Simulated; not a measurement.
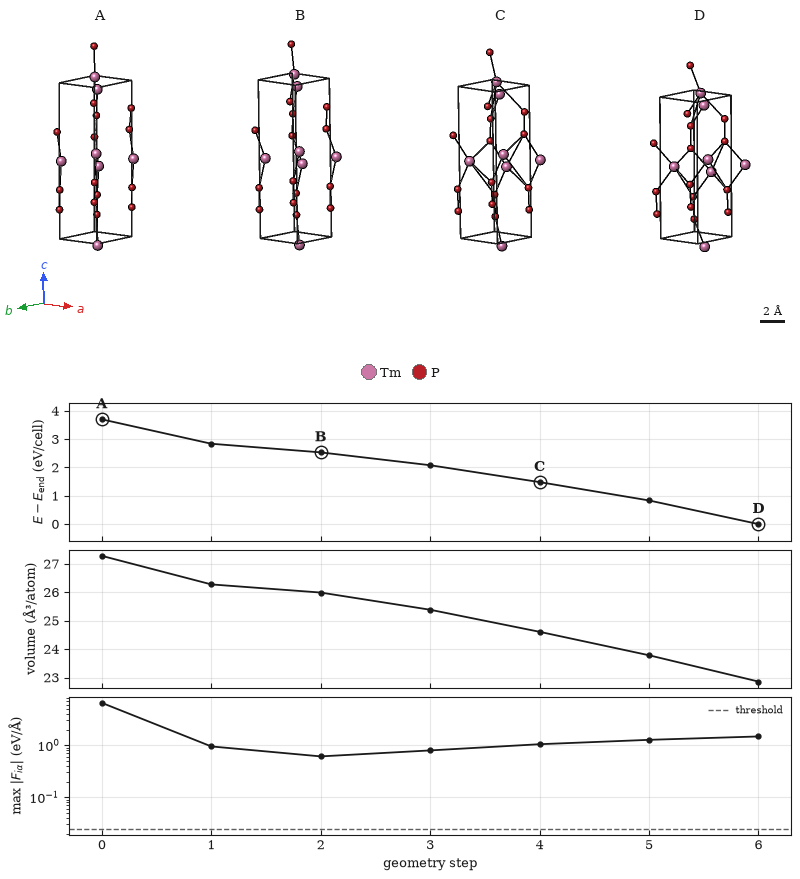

Frames of a relaxation of a crystal of TmP$_{2}$ (a generated structure, set up in P1) (coarse preliminary run), marked on the history of the run. A ball-and-stick model of the cell of the calculation, reduced to other axes, seen from a free direction. Lengths and directions refer to the drawn axes.

The calculation used DFT PBE, scalar-relativistic, plane waves, PAW; 4f electrons in the core of a trivalent norm-conserving potential. Set-up: plane-wave cutoff 690 eV; k-point mesh 6 × 6 × 2; occupations gaussian; smearing width 0.2 eV; no spin polarisation; cell and atoms relaxed; force threshold 0.025 eV/Å; at most 60 steps.

### What happens along the run?

The run was cut off at its time limit before the relaxation converged, so the last structure is only a point on the way. The largest move relative to the cell is that of a Tm atom, 1.06 Å along [1 −1 0]. By element the largest moves are Tm 1.06 Å, P 0.56 Å. The drawn cell changes as follows: a 3.598 → 3.567 Å (−0.9 %), b 3.700 → 3.528 Å (−4.7 %), c 14.010 → 12.650 Å (−9.7 %), α 91.0° → 91.7°, β 90.1° → 91.1°, γ 118.6° → 120.4°; the volume changes by −16.2 %. Some distances before and after: P–Tm 4.206 → 2.824 Å, P–Tm 4.420 → 3.041 Å, P–Tm 4.400 → 3.118 Å, P–Tm 4.195 → 3.052 Å. New bonds form, among them: P–Tm (4.20 → 3.05 Å), P–Tm (4.21 → 2.82 Å), P–Tm (4.30 → 3.36 Å), P–Tm (4.34 → 3.20 Å). Bond angles that change, for instance: P–Tm–P 169.1° → 104.1°, P–Tm–P 170.7° → 105.8°, Tm–P–P 176.3° → 142.5°. The space group stays P1 (No. 1). The energy falls by 3.701 eV per cell of the calculation in 6 geometry steps. The largest force component goes from 6.5 to 1.5 eV/Å. The pressure goes from 5.67 to −2.96 GPa. The run took 9.7 min on 1 thread of Intel(R) Xeon(R) Processor @ 2.50GHz (Skylake/Cascade Lake), on a shared host, peak memory 0.62 GiB. From step 0 to 2: a Tm atom moves most (0.37 Å), volume −4.7 %, energy −1.167 eV per cell of the calculation. From step 2 to 4: Tm atoms move most (0.37 Å), volume −5.3 %, energy −1.050 eV per cell of the calculation. From step 4 to 6: a Tm atom moves most (0.37 Å), volume −7.1 %, energy −1.483 eV per cell of the calculation.
